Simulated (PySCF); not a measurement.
**C$_{3}$H$_{9}$BClInO: density, localisation and related maps**

Input file:

```
{"job": {"kind": "inter", "xc": "PBE0", "basis": "def2-SVPD", "disp": "d3bj", "pairs": false}, "charge": 0, "multiplicity": 1, "parts": [{"atoms": "0-14", "charge": -1, "multiplicity": 1}, {"atoms": "15-15", "charge": 1, "multiplicity": 1}]}
C      1.885025    -0.644216    -0.146388
O      0.884004    -0.193662    -1.022618
B     -0.443028     0.363601    -0.519457
C     -0.272980     1.601272     0.485990
C     -1.468153    -0.801369    -0.080995
Cl    -1.007332    -1.557536     1.502311
H      2.781472    -0.908451    -0.729318
H      2.155250     0.140193     0.579884
H      1.540831    -1.527225     0.412895
H     -0.954726     0.803377    -1.643308
H     -1.234541     2.115518     0.646259
H      0.444443     2.356747     0.121053
H      0.071451     1.264876     1.478259
H     -2.487409    -0.411721     0.059294
H     -1.522093    -1.632189    -0.801066
In     0.586502     0.491395    -3.110550
```

Command:

```sh
OMP_NUM_THREADS=1 python cluster_run.py task.json out
```

Geometry: PBE0-D3(BJ)/def2-SVP; core potentials replace the inner electrons of In.

All numbers below come from PBE0-D3(BJ)/def2-SVPD, SCF density, gas phase, scalar-relativistic core potentials on the heavy atoms in PySCF 2.14.0.

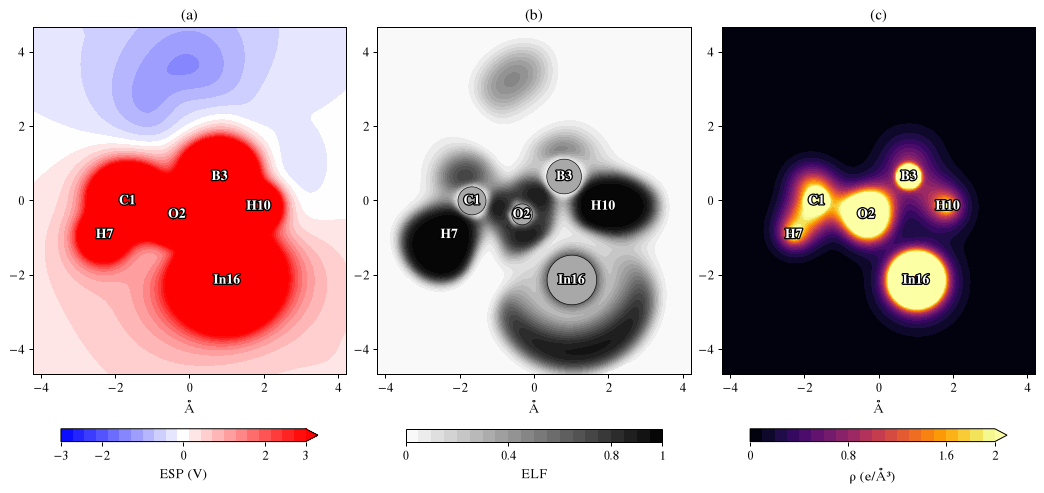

Figure 1. (a) electrostatic potential; (b) electron localisation function; (c) electron density on the plane of atoms B3, H10 and In16. Grey discs cover the atomic cores in the ELF map.

**What do the fields say about this system?**

The plane passes through C, O, B, H and In nuclei.
C–O (1.40 Å): ρ at the midpoint is about 2.1 e/Å³, with its minimum of 1.7 e/Å³ about 0.5 Å from C; the ELF peaks at about 0.90 between the atoms: a shared but strongly polarised pair.
B–O (1.52 Å): the density is about 1.4 e/Å³ at the midpoint; the ELF peaks at about 0.90 between the atoms, as expected for a shared but strongly polarised pair.
In–O (2.22 Å): the density is about 0.41 e/Å³ at the midpoint; the ELF peaks at about 0.85 in the valence shell of O, 0.6 Å from its nucleus, and drops to about 0.10 between the two atoms.
C–H (1.10 Å): ρ at the midpoint is about 1.9 e/Å³; the ELF climbs to about 1 towards the hydrogen, as it does in any bond to H: a covalent bond by its length.
B–H (1.31 Å): ρ at the midpoint is about 0.86 e/Å³; the ELF climbs to about 1 towards the hydrogen.
In this plane, outside the dense part of the molecule, the potential is most negative (−1.3 V) near Cl6, which lies off the plane.

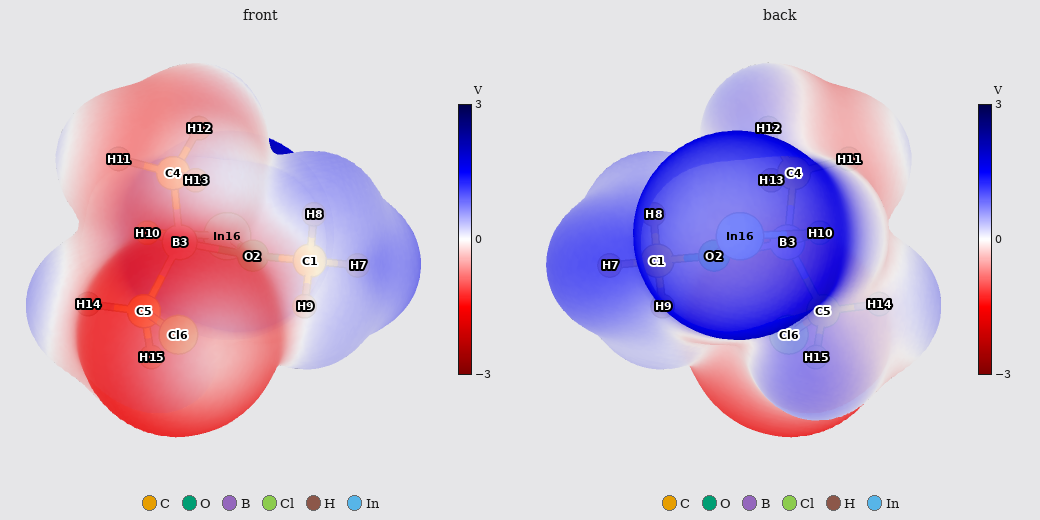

Figure 2. The molecular electrostatic potential painted on the density surface at 0.002 e/bohr³, seen from the front and from behind; red is negative and blue positive.

**Where is the surface potential most negative and most positive?**

The most negative region (about −1.3 V, or −30 kcal/mol for a unit charge) lies over Cl6, the most positive (about +2.1 V, or +48 kcal/mol for a unit charge) over In16.

Time and hardware: the PySCF run behind this (16 atoms in its input) took 85 s of wall time on one thread of Intel Xeon 6975P-C, with a peak memory of 0.68 GiB. The host was shared with other jobs, which can slow a run.
